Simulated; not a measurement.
# GaN$_{3}$H$_{8}$O: molecular dynamics (part 1 of 5)

The run: molecular dynamics of GaN$_{3}$H$_{8}$O. Method and program: RKS B3LYP-D4/def2-SVP.

It belongs to a series of runs on one base structure; here: dynamics from the highest image of the converged band. Figures and captions count atoms from 1; the log counts them from 0 in places.

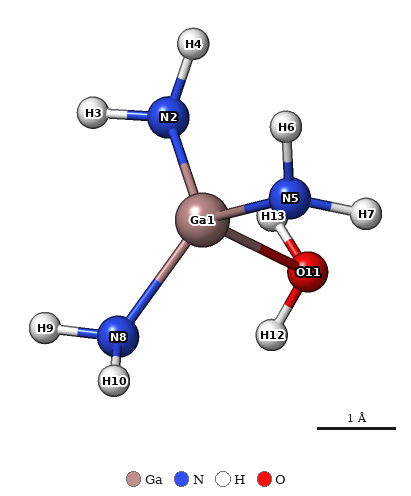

*The starting structure (ball-and-stick view, seen at a tilt; atoms are numbered from 1 in the order of the input). Sticks mark near contacts.*

Input file
```yaml
crystal:
  periodic: [false, false, false]
  atoms:
    - { symbol: Ga, position_ang: [-0.074948, 0.134846, 0.056658] }
    - { symbol: "N", position_ang: [-0.117803, -0.178685, 1.926593] }
    - { symbol: H, position_ang: [-0.850759, -0.789067, 2.285672] }
    - { symbol: H, position_ang: [0.756682, -0.462658, 2.365688] }
    - { symbol: "N", position_ang: [1.475714, 0.151082, -0.968396] }
    - { symbol: H, position_ang: [2.195281, -0.514203, -0.692789] }
    - { symbol: H, position_ang: [1.916414, 1.06586, -1.050033] }
    - { symbol: "N", position_ang: [-1.752737, 0.053838, -0.740461] }
    - { symbol: H, position_ang: [-2.464361, -0.524683, -0.299624] }
    - { symbol: H, position_ang: [-1.764577, -0.132261, -1.74064] }
    - { symbol: O, position_ang: [-0.288997, 2.221023, 0.699283] }
    - { symbol: H, position_ang: [-1.206553, 2.369259, 0.415121] }
    - { symbol: H, position_ang: [-0.360156, 1.78735, 1.586429] }
basis:
  gaussian: { orbitals: def2-SVP }
hamiltonian:
  xc: b3lyp
  dispersion: d4
md:
  timestep: 0.5
  n_steps: 200
  ensemble: nve
  temperature: 300.0
  initial_velocities: maxwell_boltzmann
  seed: 11739
```

Hardware: 4 threads of Arm Neoverse V2, 24 GiB of memory available, shared host.

Launched with:
```bash
dft run input.yaml --threads 4 --pin off --max-ram 5120MiB --backend cpu --events-out ev --progress --plain --runs-dir out
```

Output
```
Engine: dft, aarch64-unknown-linux-gnu
Functional definition: B3LYP
  parameter a0 = 0.2
  parameter ax = 0.72
  parameter ac = 0.81
  exchange = (1 - a0 - ax)*slater_x + ax*b88_x + a0*exact_x
  correlation = (1 - ac)*vwn_rpa_c + ac*lyp_c
1390 factors; integrals over basis functions are off by at most 4.3e-4 eV
mean field evaluation 1: about -58996.0723 eV, gradient 1.0e2 eV
mean field evaluation 2: about -58966.5016 eV, gradient 1.5e2 eV
mean field evaluation 4: about -59016.7779 eV, gradient 8.9e0 eV
mean field evaluation 8: about -59016.9332 eV, gradient 8.6e-2 eV
mean field evaluation 16: about -59016.9332 eV, gradient 2.0e-5 eV
mean field -59016.93320633 eV, -2168.8322922186 hartree, gradient 2.0e-5 eV, S^2 0.000000; 0 other end points of the search recorded, 0 dependent functions left out
the calculation of the forces begins
reference -59016.93348691 eV, -2168.8323025296 hartree; 34, 34 occupied and 94, 94 virtual orbitals, 1390 factors
md step     0: t =     0.00 fs  T =   300.0 K  F+E_penalty+E_count = -59017.35322268 eV  E_kin = 0.426558 eV  conserved = -59016.92666468 eV  (27 SCF iters)
these checks for a lower state are left out or cut short: starts, cluster_reference, orbital_swaps, neighbouring_geometries, increment
1390 factors; integrals over basis functions are off by at most 4.0e-4 eV
mean field -59016.92487273 eV, -2168.8319859643 hartree, gradient 7.0e-5 eV, S^2 0.000000; 0 other end points of the search recorded, 0 dependent functions left out
the calculation of the forces begins
reference -59016.92515314 eV, -2168.8319962691 hartree; 34, 34 occupied and 94, 94 virtual orbitals, 1390 factors
md step     1: t =     0.50 fs  T =   294.6 K  F+E_penalty+E_count = -59017.34542599 eV  E_kin = 0.418894 eV  conserved = -59016.92653221 eV  (27 SCF iters, 3 dispersion substeps)
[... from here on the SCF iterations and repeated set-up lines of each step are left out, up to the last step ...]
md step     2: t =     1.00 fs  T =   280.1 K  F+E_penalty+E_count = -59017.32434526 eV  E_kin = 0.398266 eV  conserved = -59016.92607927 eV  (27 SCF iters, 3 dispersion substeps)
md step     3: t =     1.50 fs  T =   261.4 K  F+E_penalty+E_count = -59017.29718283 eV  E_kin = 0.371678 eV  conserved = -59016.92550474 eV  (27 SCF iters, 3 dispersion substeps)
md step     4: t =     2.00 fs  T =   244.6 K  F+E_penalty+E_count = -59017.27293434 eV  E_kin = 0.347845 eV  conserved = -59016.92508956 eV  (27 SCF iters, 3 dispersion substeps)
md step     5: t =     2.50 fs  T =   234.2 K  F+E_penalty+E_count = -59017.25808406 eV  E_kin = 0.333044 eV  conserved = -59016.92504045 eV  (27 SCF iters, 3 dispersion substeps)
md step     6: t =     3.00 fs  T =   230.8 K  F+E_penalty+E_count = -59017.25346463 eV  E_kin = 0.328103 eV  conserved = -59016.92536116 eV  (27 SCF iters, 3 dispersion substeps)
md step     7: t =     3.50 fs  T =   230.9 K  F+E_penalty+E_count = -59017.25418032 eV  E_kin = 0.328323 eV  conserved = -59016.92585764 eV  (27 SCF iters, 3 dispersion substeps)
md step     8: t =     4.00 fs  T =   229.5 K  F+E_penalty+E_count = -59017.25253236 eV  E_kin = 0.326265 eV  conserved = -59016.92626753 eV  (27 SCF iters, 3 dispersion substeps)
md step     9: t =     4.50 fs  T =   222.0 K  F+E_penalty+E_count = -59017.24204788 eV  E_kin = 0.315646 eV  conserved = -59016.92640217 eV  (27 SCF iters, 3 dispersion substeps)
md step    10: t =     5.00 fs  T =   206.9 K  F+E_penalty+E_count = -59017.22045743 eV  E_kin = 0.294243 eV  conserved = -59016.92621493 eV  (27 SCF iters, 3 dispersion substeps)
md step    11: t =     5.50 fs  T =   186.2 K  F+E_penalty+E_count = -59017.19050638 eV  E_kin = 0.264713 eV  conserved = -59016.92579320 eV  (27 SCF iters, 3 dispersion substeps)
md step    12: t =     6.00 fs  T =   164.1 K  F+E_penalty+E_count = -59017.15864472 eV  E_kin = 0.233334 eV  conserved = -59016.92531027 eV  (27 SCF iters, 3 dispersion substeps)
md step    13: t =     6.50 fs  T =   145.8 K  F+E_penalty+E_count = -59017.13232667 eV  E_kin = 0.207368 eV  conserved = -59016.92495898 eV  (27 SCF iters, 3 dispersion substeps)
md step    14: t =     7.00 fs  T =   135.1 K  F+E_penalty+E_count = -59017.11699487 eV  E_kin = 0.192119 eV  conserved = -59016.92487622 eV  (26 SCF iters, 3 dispersion substeps)
md step    15: t =     7.50 fs  T =   132.8 K  F+E_penalty+E_count = -59017.11393335 eV  E_kin = 0.188845 eV  conserved = -59016.92508864 eV  (27 SCF iters, 3 dispersion substeps)
md step    16: t =     8.00 fs  T =   136.7 K  F+E_penalty+E_count = -59017.11983996 eV  E_kin = 0.194334 eV  conserved = -59016.92550644 eV  (27 SCF iters, 3 dispersion substeps)
md step    17: t =     8.50 fs  T =   142.2 K  F+E_penalty+E_count = -59017.12821883 eV  E_kin = 0.202252 eV  conserved = -59016.92596639 eV  (27 SCF iters, 3 dispersion substeps)
md step    18: t =     9.00 fs  T =   144.6 K  F+E_penalty+E_count = -59017.13194297 eV  E_kin = 0.205650 eV  conserved = -59016.92629345 eV  (27 SCF iters, 3 dispersion substeps)
md step    19: t =     9.50 fs  T =   140.4 K  F+E_penalty+E_count = -59017.12601547 eV  E_kin = 0.199659 eV  conserved = -59016.92635642 eV  (29 SCF iters, 3 dispersion substeps)
md step    20: t =    10.00 fs  T =   129.1 K  F+E_penalty+E_count = -59017.10961630 eV  E_kin = 0.183502 eV  conserved = -59016.92611473 eV  (27 SCF iters, 3 dispersion substeps)
md step    21: t =    10.50 fs  T =   113.2 K  F+E_penalty+E_count = -59017.08667367 eV  E_kin = 0.161020 eV  conserved = -59016.92565380 eV  (28 SCF iters, 3 dispersion substeps)
md step    22: t =    11.00 fs  T =    97.9 K  F+E_penalty+E_count = -59017.06444649 eV  E_kin = 0.139266 eV  conserved = -59016.92518025 eV  (28 SCF iters, 3 dispersion substeps)
md step    23: t =    11.50 fs  T =    88.2 K  F+E_penalty+E_count = -59017.05028826 eV  E_kin = 0.125351 eV  conserved = -59016.92493732 eV  (28 SCF iters, 3 dispersion substeps)
md step    24: t =    12.00 fs  T =    86.4 K  F+E_penalty+E_count = -59017.04794049 eV  E_kin = 0.122879 eV  conserved = -59016.92506119 eV  (28 SCF iters, 3 dispersion substeps)
md step    25: t =    12.50 fs  T =    91.4 K  F+E_penalty+E_count = -59017.05550122 eV  E_kin = 0.130020 eV  conserved = -59016.92548161 eV  (28 SCF iters, 3 dispersion substeps)
md step    26: t =    13.00 fs  T =    98.8 K  F+E_penalty+E_count = -59017.06650108 eV  E_kin = 0.140539 eV  conserved = -59016.92596210 eV  (28 SCF iters, 3 dispersion substeps)
md step    27: t =    13.50 fs  T =   103.6 K  F+E_penalty+E_count = -59017.07348889 eV  E_kin = 0.147240 eV  conserved = -59016.92624908 eV  (28 SCF iters, 3 dispersion substeps)
md step    28: t =    14.00 fs  T =   102.5 K  F+E_penalty+E_count = -59017.07191937 eV  E_kin = 0.145708 eV  conserved = -59016.92621185 eV  (28 SCF iters, 3 dispersion substeps)
md step    29: t =    14.50 fs  T =    95.9 K  F+E_penalty+E_count = -59017.06221960 eV  E_kin = 0.136331 eV  conserved = -59016.92588886 eV  (28 SCF iters, 3 dispersion substeps)
md step    30: t =    15.00 fs  T =    87.1 K  F+E_penalty+E_count = -59017.04926576 eV  E_kin = 0.123823 eV  conserved = -59016.92544290 eV  (28 SCF iters, 3 dispersion substeps)
md step    31: t =    15.50 fs  T =    80.8 K  F+E_penalty+E_count = -59017.03991095 eV  E_kin = 0.114842 eV  conserved = -59016.92506883 eV  (28 SCF iters, 3 dispersion substeps)
md step    32: t =    16.00 fs  T =    80.9 K  F+E_penalty+E_count = -59017.03995844 eV  E_kin = 0.115050 eV  conserved = -59016.92490823 eV  (28 SCF iters, 3 dispersion substeps)
md step    33: t =    16.50 fs  T =    89.3 K  F+E_penalty+E_count = -59017.05192658 eV  E_kin = 0.126923 eV  conserved = -59016.92500314 eV  (27 SCF iters, 3 dispersion substeps)
md step    34: t =    17.00 fs  T =   104.8 K  F+E_penalty+E_count = -59017.07434153 eV  E_kin = 0.149039 eV  conserved = -59016.92530233 eV  (28 SCF iters, 3 dispersion substeps)
md step    35: t =    17.50 fs  T =   124.4 K  F+E_penalty+E_count = -59017.10251103 eV  E_kin = 0.176814 eV  conserved = -59016.92569701 eV  (28 SCF iters, 3 dispersion substeps)
md step    36: t =    18.00 fs  T =   143.6 K  F+E_penalty+E_count = -59017.13024378 eV  E_kin = 0.204184 eV  conserved = -59016.92605952 eV  (28 SCF iters, 3 dispersion substeps)
md step    37: t =    18.50 fs  T =   158.7 K  F+E_penalty+E_count = -59017.15189433 eV  E_kin = 0.225622 eV  conserved = -59016.92627280 eV  (28 SCF iters, 3 dispersion substeps)
md step    38: t =    19.00 fs  T =   167.4 K  F+E_penalty+E_count = -59017.16422617 eV  E_kin = 0.237968 eV  conserved = -59016.92625837 eV  (28 SCF iters, 3 dispersion substeps)
md step    39: t =    19.50 fs  T =   169.9 K  F+E_penalty+E_count = -59017.16761495 eV  E_kin = 0.241604 eV  conserved = -59016.92601115 eV  (28 SCF iters, 3 dispersion substeps)
md step    40: t =    20.00 fs  T =   169.1 K  F+E_penalty+E_count = -59017.16604080 eV  E_kin = 0.240410 eV  conserved = -59016.92563121 eV  (29 SCF iters, 3 dispersion substeps)
md step    41: t =    20.50 fs  T =   168.9 K  F+E_penalty+E_count = -59017.16544604 eV  E_kin = 0.240135 eV  conserved = -59016.92531076 eV  (28 SCF iters, 3 dispersion substeps)
md step    42: t =    21.00 fs  T =   172.7 K  F+E_penalty+E_count = -59017.17075660 eV  E_kin = 0.245515 eV  conserved = -59016.92524165 eV  (28 SCF iters, 3 dispersion substeps)
md step    43: t =    21.50 fs  T =   181.1 K  F+E_penalty+E_count = -59017.18300038 eV  E_kin = 0.257516 eV  conserved = -59016.92548422 eV  (28 SCF iters, 3 dispersion substeps)
md step    44: t =    22.00 fs  T =   191.7 K  F+E_penalty+E_count = -59017.19844336 eV  E_kin = 0.272536 eV  conserved = -59016.92590780 eV  (27 SCF iters, 3 dispersion substeps)
md step    45: t =    22.50 fs  T =   200.0 K  F+E_penalty+E_count = -59017.21057606 eV  E_kin = 0.284305 eV  conserved = -59016.92627113 eV  (27 SCF iters, 3 dispersion substeps)
md step    46: t =    23.00 fs  T =   202.1 K  F+E_penalty+E_count = -59017.21375442 eV  E_kin = 0.287373 eV  conserved = -59016.92638103 eV  (27 SCF iters, 3 dispersion substeps)
md step    47: t =    23.50 fs  T =   196.9 K  F+E_penalty+E_count = -59017.20615676 eV  E_kin = 0.279955 eV  conserved = -59016.92620130 eV  (27 SCF iters, 3 dispersion substeps)
md step    48: t =    24.00 fs  T =   186.1 K  F+E_penalty+E_count = -59017.19040687 eV  E_kin = 0.264562 eV  conserved = -59016.92584486 eV  (27 SCF iters, 3 dispersion substeps)
md step    49: t =    24.50 fs  T =   173.3 K  F+E_penalty+E_count = -59017.17191946 eV  E_kin = 0.246438 eV  conserved = -59016.92548190 eV  (28 SCF iters, 3 dispersion substeps)
md step    50: t =    25.00 fs  T =   162.5 K  F+E_penalty+E_count = -59017.15630758 eV  E_kin = 0.231063 eV  conserved = -59016.92524455 eV  (28 SCF iters, 3 dispersion substeps)
md step    51: t =    25.50 fs  T =   156.2 K  F+E_penalty+E_count = -59017.14730625 eV  E_kin = 0.222123 eV  conserved = -59016.92518332 eV  (27 SCF iters, 3 dispersion substeps)
md step    52: t =    26.00 fs  T =   155.2 K  F+E_penalty+E_count = -59017.14591088 eV  E_kin = 0.220631 eV  conserved = -59016.92528016 eV  (27 SCF iters, 3 dispersion substeps)
md step    53: t =    26.50 fs  T =   158.3 K  F+E_penalty+E_count = -59017.15059927 eV  E_kin = 0.225117 eV  conserved = -59016.92548218 eV  (27 SCF iters, 3 dispersion substeps)
md step    54: t =    27.00 fs  T =   163.5 K  F+E_penalty+E_count = -59017.15816489 eV  E_kin = 0.232442 eV  conserved = -59016.92572284 eV  (28 SCF iters, 3 dispersion substeps)
md step    55: t =    27.50 fs  T =   168.0 K  F+E_penalty+E_count = -59017.16480114 eV  E_kin = 0.238869 eV  conserved = -59016.92593245 eV  (28 SCF iters, 3 dispersion substeps)
md step    56: t =    28.00 fs  T =   169.6 K  F+E_penalty+E_count = -59017.16725604 eV  E_kin = 0.241214 eV  conserved = -59016.92604166 eV  (28 SCF iters, 3 dispersion substeps)
md step    57: t =    28.50 fs  T =   167.3 K  F+E_penalty+E_count = -59017.16393213 eV  E_kin = 0.237933 eV  conserved = -59016.92599954 eV  (28 SCF iters, 3 dispersion substeps)
md step    58: t =    29.00 fs  T =   161.6 K  F+E_penalty+E_count = -59017.15563714 eV  E_kin = 0.229831 eV  conserved = -59016.92580613 eV  (28 SCF iters, 3 dispersion substeps)
md step    59: t =    29.50 fs  T =   154.7 K  F+E_penalty+E_count = -59017.14549927 eV  E_kin = 0.219958 eV  conserved = -59016.92554174 eV  (28 SCF iters, 3 dispersion substeps)
md step    60: t =    30.00 fs  T =   149.3 K  F+E_penalty+E_count = -59017.13765895 eV  E_kin = 0.212307 eV  conserved = -59016.92535217 eV  (28 SCF iters, 3 dispersion substeps)
md step    61: t =    30.50 fs  T =   147.5 K  F+E_penalty+E_count = -59017.13502941 eV  E_kin = 0.209662 eV  conserved = -59016.92536735 eV  (28 SCF iters, 3 dispersion substeps)
md step    62: t =    31.00 fs  T =   148.9 K  F+E_penalty+E_count = -59017.13736970 eV  E_kin = 0.211770 eV  conserved = -59016.92559966 eV  (28 SCF iters, 3 dispersion substeps)
md step    63: t =    31.50 fs  T =   151.4 K  F+E_penalty+E_count = -59017.14113147 eV  E_kin = 0.215211 eV  conserved = -59016.92592046 eV  (27 SCF iters, 3 dispersion substeps)
md step    64: t =    32.00 fs  T =   151.4 K  F+E_penalty+E_count = -59017.14137956 eV  E_kin = 0.215227 eV  conserved = -59016.92615246 eV  (27 SCF iters, 3 dispersion substeps)
md step    65: t =    32.50 fs  T =   146.5 K  F+E_penalty+E_count = -59017.13446156 eV  E_kin = 0.208273 eV  conserved = -59016.92618898 eV  (28 SCF iters, 3 dispersion substeps)
md step    66: t =    33.00 fs  T =   136.2 K  F+E_penalty+E_count = -59017.11967278 eV  E_kin = 0.193634 eV  conserved = -59016.92603894 eV  (28 SCF iters, 3 dispersion substeps)
md step    67: t =    33.50 fs  T =   122.0 K  F+E_penalty+E_count = -59017.09920143 eV  E_kin = 0.173415 eV  conserved = -59016.92578637 eV  (28 SCF iters, 3 dispersion substeps)
md step    68: t =    34.00 fs  T =   106.5 K  F+E_penalty+E_count = -59017.07689406 eV  E_kin = 0.151367 eV  conserved = -59016.92552691 eV  (28 SCF iters, 3 dispersion substeps)
md step    69: t =    34.50 fs  T =    92.4 K  F+E_penalty+E_count = -59017.05677290 eV  E_kin = 0.131441 eV  conserved = -59016.92533193 eV  (28 SCF iters, 3 dispersion substeps)
md step    70: t =    35.00 fs  T =    82.0 K  F+E_penalty+E_count = -59017.04188568 eV  E_kin = 0.116645 eV  conserved = -59016.92524096 eV  (28 SCF iters, 3 dispersion substeps)
md step    71: t =    35.50 fs  T =    76.2 K  F+E_penalty+E_count = -59017.03365177 eV  E_kin = 0.108388 eV  conserved = -59016.92526407 eV  (28 SCF iters, 3 dispersion substeps)
md step    72: t =    36.00 fs  T =    74.8 K  F+E_penalty+E_count = -59017.03169521 eV  E_kin = 0.106311 eV  conserved = -59016.92538394 eV  (28 SCF iters, 3 dispersion substeps)
md step    73: t =    36.50 fs  T =    76.4 K  F+E_penalty+E_count = -59017.03412363 eV  E_kin = 0.108562 eV  conserved = -59016.92556116 eV  (28 SCF iters, 3 dispersion substeps)
md step    74: t =    37.00 fs  T =    79.1 K  F+E_penalty+E_count = -59017.03817838 eV  E_kin = 0.112440 eV  conserved = -59016.92573880 eV  (28 SCF iters, 3 dispersion substeps)
md step    75: t =    37.50 fs  T =    81.1 K  F+E_penalty+E_count = -59017.04115500 eV  E_kin = 0.115303 eV  conserved = -59016.92585161 eV  (28 SCF iters, 3 dispersion substeps)
md step    76: t =    38.00 fs  T =    81.3 K  F+E_penalty+E_count = -59017.04142563 eV  E_kin = 0.115581 eV  conserved = -59016.92584487 eV  (28 SCF iters, 3 dispersion substeps)
md step    77: t =    38.50 fs  T =    79.9 K  F+E_penalty+E_count = -59017.03925010 eV  E_kin = 0.113542 eV  conserved = -59016.92570761 eV  (28 SCF iters, 3 dispersion substeps)
md step    78: t =    39.00 fs  T =    78.3 K  F+E_penalty+E_count = -59017.03688582 eV  E_kin = 0.111387 eV  conserved = -59016.92549924 eV  (28 SCF iters, 3 dispersion substeps)
md step    79: t =    39.50 fs  T =    79.0 K  F+E_penalty+E_count = -59017.03761384 eV  E_kin = 0.112274 eV  conserved = -59016.92533940 eV  (28 SCF iters, 3 dispersion substeps)
md step    80: t =    40.00 fs  T =    83.4 K  F+E_penalty+E_count = -59017.04390904 eV  E_kin = 0.118572 eV  conserved = -59016.92533671 eV  (28 SCF iters, 3 dispersion substeps)
md step    81: t =    40.50 fs  T =    91.6 K  F+E_penalty+E_count = -59017.05581785 eV  E_kin = 0.130310 eV  conserved = -59016.92550767 eV  (28 SCF iters, 3 dispersion substeps)
md step    82: t =    41.00 fs  T =   101.9 K  F+E_penalty+E_count = -59017.07071035 eV  E_kin = 0.144946 eV  conserved = -59016.92576411 eV  (28 SCF iters, 3 dispersion substeps)
md step    83: t =    41.50 fs  T =   111.5 K  F+E_penalty+E_count = -59017.08458525 eV  E_kin = 0.158604 eV  conserved = -59016.92598136 eV  (28 SCF iters, 3 dispersion substeps)
md step    84: t =    42.00 fs  T =   118.1 K  F+E_penalty+E_count = -59017.09396289 eV  E_kin = 0.167888 eV  conserved = -59016.92607442 eV  (28 SCF iters, 3 dispersion substeps)
md step    85: t =    42.50 fs  T =   120.4 K  F+E_penalty+E_count = -59017.09723850 eV  E_kin = 0.171215 eV  conserved = -59016.92602324 eV  (28 SCF iters, 3 dispersion substeps)
md step    86: t =    43.00 fs  T =   119.0 K  F+E_penalty+E_count = -59017.09504779 eV  E_kin = 0.169187 eV  conserved = -59016.92586111 eV  (28 SCF iters, 3 dispersion substeps)
md step    87: t =    43.50 fs  T =   115.4 K  F+E_penalty+E_count = -59017.08980001 eV  E_kin = 0.164151 eV  conserved = -59016.92564903 eV  (28 SCF iters, 3 dispersion substeps)
md step    88: t =    44.00 fs  T =   112.0 K  F+E_penalty+E_count = -59017.08474213 eV  E_kin = 0.159288 eV  conserved = -59016.92545408 eV  (28 SCF iters, 3 dispersion substeps)
md step    89: t =    44.50 fs  T =   110.8 K  F+E_penalty+E_count = -59017.08290414 eV  E_kin = 0.157574 eV  conserved = -59016.92533045 eV  (28 SCF iters, 3 dispersion substeps)
md step    90: t =    45.00 fs  T =   113.2 K  F+E_penalty+E_count = -59017.08623022 eV  E_kin = 0.160922 eV  conserved = -59016.92530795 eV  (28 SCF iters, 3 dispersion substeps)
md step    91: t =    45.50 fs  T =   119.3 K  F+E_penalty+E_count = -59017.09508774 eV  E_kin = 0.169698 eV  conserved = -59016.92539011 eV  (28 SCF iters, 3 dispersion substeps)
md step    92: t =    46.00 fs  T =   128.5 K  F+E_penalty+E_count = -59017.10820406 eV  E_kin = 0.182648 eV  conserved = -59016.92555574 eV  (28 SCF iters, 3 dispersion substeps)
md step    93: t =    46.50 fs  T =   138.7 K  F+E_penalty+E_count = -59017.12301668 eV  E_kin = 0.197259 eV  conserved = -59016.92575802 eV  (28 SCF iters, 3 dispersion substeps)
md step    94: t =    47.00 fs  T =   148.1 K  F+E_penalty+E_count = -59017.13644168 eV  E_kin = 0.210517 eV  conserved = -59016.92592455 eV  (28 SCF iters, 3 dispersion substeps)
md step    95: t =    47.50 fs  T =   154.8 K  F+E_penalty+E_count = -59017.14602386 eV  E_kin = 0.220051 eV  conserved = -59016.92597302 eV  (28 SCF iters, 3 dispersion substeps)
md step    96: t =    48.00 fs  T =   158.5 K  F+E_penalty+E_count = -59017.15118291 eV  E_kin = 0.225328 eV  conserved = -59016.92585488 eV  (28 SCF iters, 3 dispersion substeps)
md step    97: t =    48.50 fs  T =   160.6 K  F+E_penalty+E_count = -59017.15388800 eV  E_kin = 0.228281 eV  conserved = -59016.92560683 eV  (28 SCF iters, 3 dispersion substeps)
md step    98: t =    49.00 fs  T =   163.6 K  F+E_penalty+E_count = -59017.15801949 eV  E_kin = 0.232658 eV  conserved = -59016.92536130 eV  (28 SCF iters, 3 dispersion substeps)
md step    99: t =    49.50 fs  T =   170.2 K  F+E_penalty+E_count = -59017.16732936 eV  E_kin = 0.242051 eV  conserved = -59016.92527795 eV  (27 SCF iters, 3 dispersion substeps)
md step   100: t =    50.00 fs  T =   181.2 K  F+E_penalty+E_count = -59017.18304854 eV  E_kin = 0.257615 eV  conserved = -59016.92543333 eV  (27 SCF iters, 3 dispersion substeps)
md step   101: t =    50.50 fs  T =   194.8 K  F+E_penalty+E_count = -59017.20275715 eV  E_kin = 0.276996 eV  conserved = -59016.92576138 eV  (27 SCF iters, 3 dispersion substeps)
```
